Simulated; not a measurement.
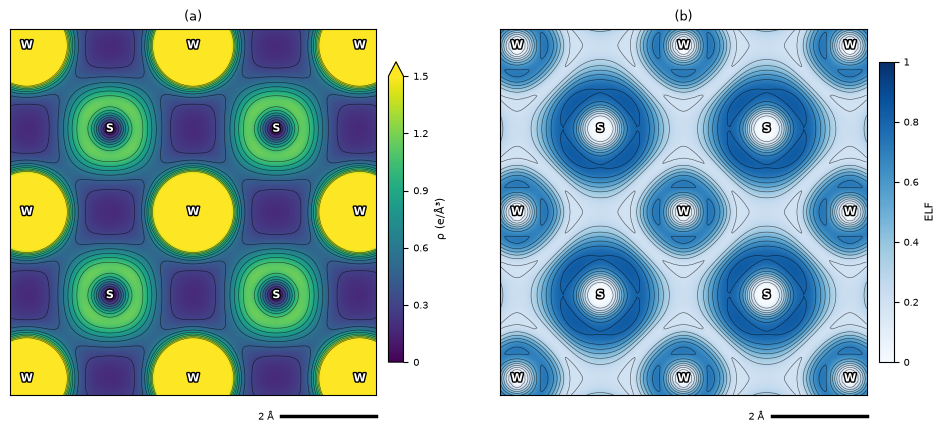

The picture shows: WS. (a) valence pseudo-density; (b) electron localisation function on the (110) plane of the calculation cell.

Space group Fm-3m (the run itself found R-3m); started from the rock salt prototype, which need not be the ambient phase; the program warned that a starting moment wasn't kept; spin-polarised, but the moments vanished.

All numbers below come from DFT PBE, scalar-relativistic, plane waves, PAW.

In a PAW calculation such maps are meaningful between the atoms, not at the nuclei.

The calculation's input:

```
crystal:
  lattice:
    - [0.0, 2.4778265346, 2.4778265346]
    - [2.4778265346, 0.0, 2.4778265346]
    - [4.9556530692, 4.9556530692, 0.0]
  atoms:
    - { symbol: W, position: [1.0, 0.0, 0.0], spin: 1.0 }
    - { symbol: S, position: [0.5, 0.5, 0.25] }
    - { symbol: W, position: [1.0, 0.0, 0.5], spin: -1.0 }
    - { symbol: S, position: [0.5, 0.5, 0.75] }
basis:
  ecutwfc: 420
kpoints:
  mp_grid: { grid: [14, 14, 7] }
hamiltonian:
  xc: pbe
scf:
  occupations: { method: gaussian, width: 0.1 }
  lower_state_search: "off"
output:
  forces: true
  stress: true
  eigenvalues: true
  populations: true
  write_density: true
  write_potential: true
  elf: true
  volumetric_format: npy
magnetization:
  spin_polarized: true
```

Launched as:

```sh
dft run input.yaml --threads 1 --pin off --max-ram 2560MiB --backend cpu --events-out ev --progress --plain --runs-dir out
```

Question: Read the bonding off the picture.

Answer: The plane passes through W and S nuclei.
W–S (2.48 Å): ρ is about 0.51 e/Å³ halfway; the ELF peaks at about 0.85 in the valence shell of S, 0.8 Å from its nucleus, and is about 0.35 at the midpoint.
Between the atoms the lowest density in this plane is 0.18 e/Å³.
The features right at W lie inside the PAW spheres, where the map follows smoothed inner orbitals and isn't to be read closely.

Cost: a run of the PBE single point behind this (4 atoms in its input) took 16 s on one thread of Intel Xeon 6975P-C (Granite Rapids), with a peak memory of 0.58 GiB. The host was shared, and the program was a development build.
